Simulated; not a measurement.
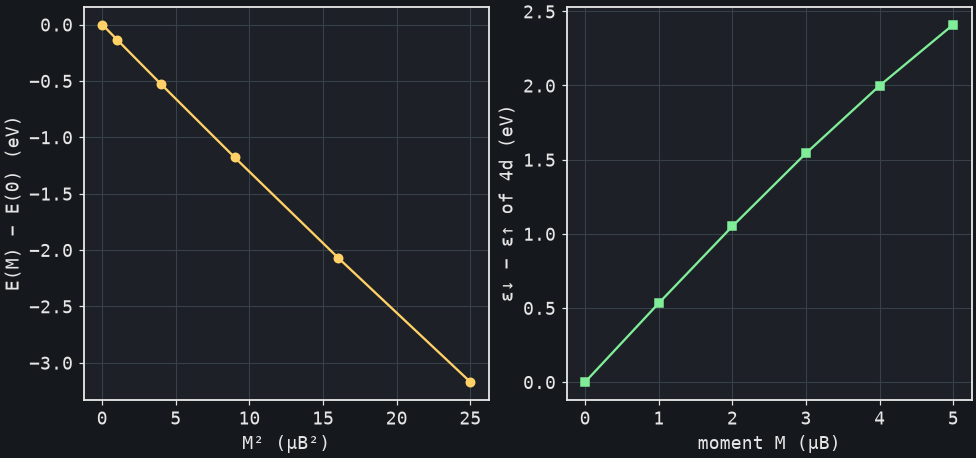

For Mo in [Kr] 4d5 5s1, the spin moment of the 4d shell is fixed at a series of values. All numbers are computed, not measured: scalar-relativistic Kohn-Sham, BLYP, spin-polarised, spherical densities, point nucleus (the in-house radial solver). The plot shows the energy and the exchange splitting.

> What is the spin-polarisation energy, and which exchange integral follows?

The energy falls with the moment, to −3.17 eV at M = 5 μB, the largest moment run, in line with Hund's first rule (at fractional spins the functional's fractional-spin error adds to the fall). A fit E = −I M²/4 gives an exchange integral I of about 0.51 eV, and the exchange splitting grows nearly in proportion to M, to 2.41 eV (0.48 eV per μB).

Cost: 6 timed runs behind this needed 0.21 to 0.22 s of wall time each (median 0.21 s), on one thread (processor not recorded).
